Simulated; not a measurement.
System: SnPb₃O₄, space group Pmm2 (No. 25) (cell built by us, not taken from a database).

The given structure:
```xyz
8
Lattice="3.9259 0.0000 0.0000 0.0000 7.8584 0.0000 0.0000 0.0000 4.9613" Properties=species:S:1:pos:R:3 pbc="T T T"
Pb    1.9630    5.8521    3.7503
Pb    0.0000    0.0000    1.1837
O     1.9630    0.0000   -0.0183
O     0.0000    5.8051    0.0343
Pb    1.9630    2.0063    3.7503
Sn    0.0000    3.9292    1.1003
O     1.9630    3.9292    0.0879
O     0.0000    2.0533    0.0343
```

How it was computed, with an electronic-structure code: Born effective charges by linear response at the zone centre, in units of the proton charge, Cartesian axes of the given cell; DFT, r2SCAN, plane waves, PAW. Level: r2SCAN, no spin polarisation.

periodic directions 3; potentials PAW; wave cutoff 500 eV; k mesh 6×4×4.

What does the calculation give for the mean Born effective charge of each atom? The cases: Pb 1; Pb 2; O 1; O 2; Pb 3; Sn; O 3; O 4.

The largest in size is that of Pb 2, 3.03 e, and the charges add up to 0.00 e. Pb 2 is the most anisotropic: its diagonal components run from 2.34 to 3.43 e.

| atom | mean Born effective charge (e) | Born charge xx (e) | Born charge zz (e) |
| --- | --- | --- | --- |
| Pb 1 | 2.99 | 3.188 | 2.618 |
| Pb 2 | 3.03 | 3.330 | 2.336 |
| O 1 | −3.00 | −3.197 | −2.493 |
| O 2 | −2.94 | −3.084 | −2.529 |
| Pb 3 | 2.99 | 3.188 | 2.618 |
| Sn | 2.75 | 2.940 | 2.530 |
| O 3 | −2.90 | −3.280 | −2.550 |
| O 4 | −2.94 | −3.084 | −2.529 |

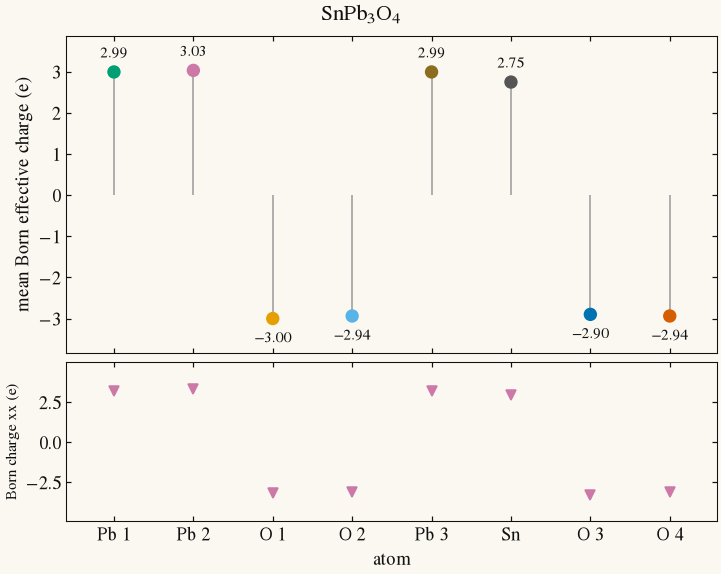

Limits of the calculation: empty bands loosely converged; reference bands not vouched for.

Time and hardware: the run behind this (8 atoms in its input) took 75 s on one NVIDIA H100 GPU, with 2 threads of AMD EPYC 7R13 (Zen 3). The host was shared, so the time is rough. The program was a development build.
